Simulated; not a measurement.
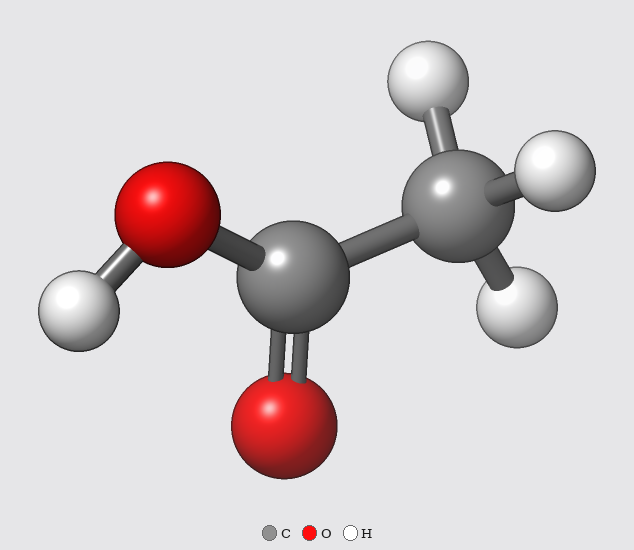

(Drawn from a calculation with the program.)

Double and triple bonds are drawn as two and three sticks.

Geometry: moved along internal coordinates away from the minimum.

What does the picture show?

Formula C₂H₄O₂. SMILES: `CC(=O)O`. It has no ring. Among its groups: carboxylic acid. Coordination: 1 C tetrahedral; 1 C trigonal planar; 1 O bent.

The PBE-D4/def2-TZVPP run behind this (8 atoms in its input) took 1.4 s of wall time on 4 threads (processor not recorded). The program was a development build.
